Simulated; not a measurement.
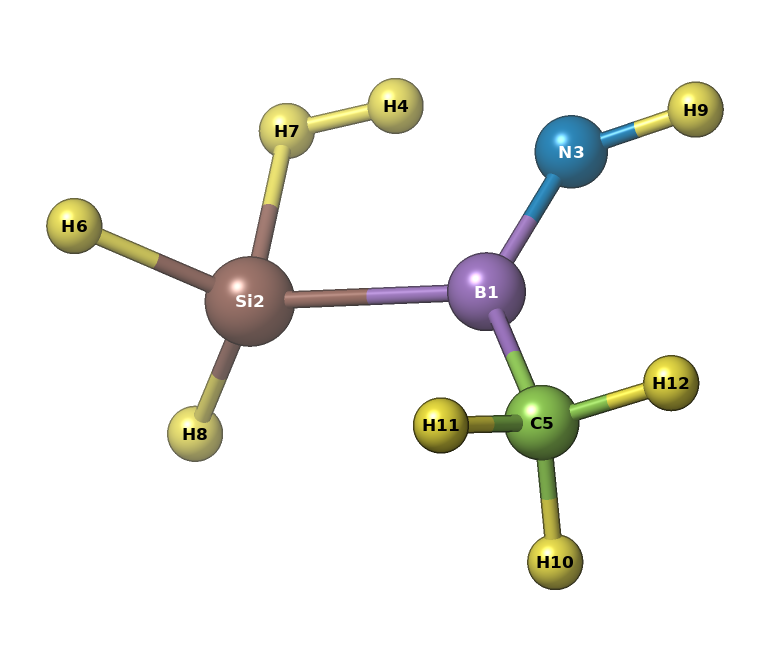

Source: calculation with the program.

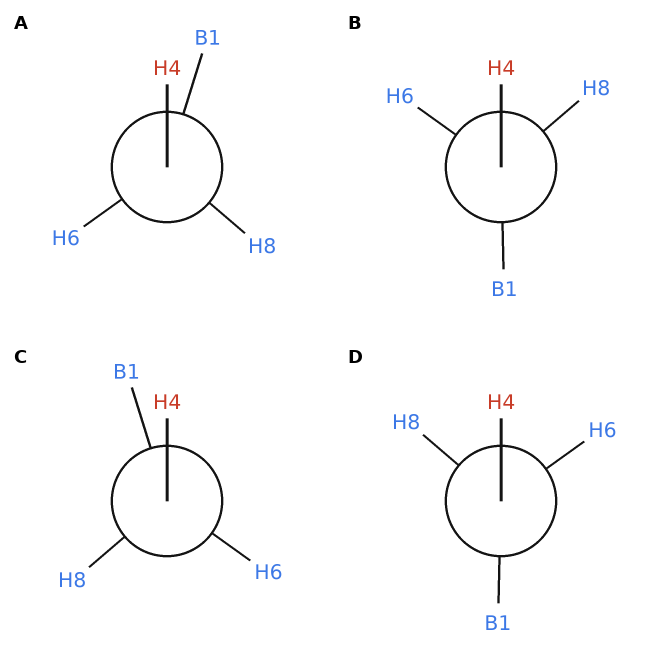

Distant atoms are faded towards the background colour. Bonds that would overlap in a projection are set slightly apart. Geometry: start.

> Which Newman projection shows the view along H7–Si2, with H7 in front?

C. The torsion angle H4–H7–Si2–B1 is −1°, synperiplanar (eclipsed).

Run time: the PBE0-D4/def2-SVP run behind this (12 atoms in its input) took 2.2 min of wall time on 4 threads of Intel Xeon at 2.5 GHz. The host was shared, and the program was a development build.
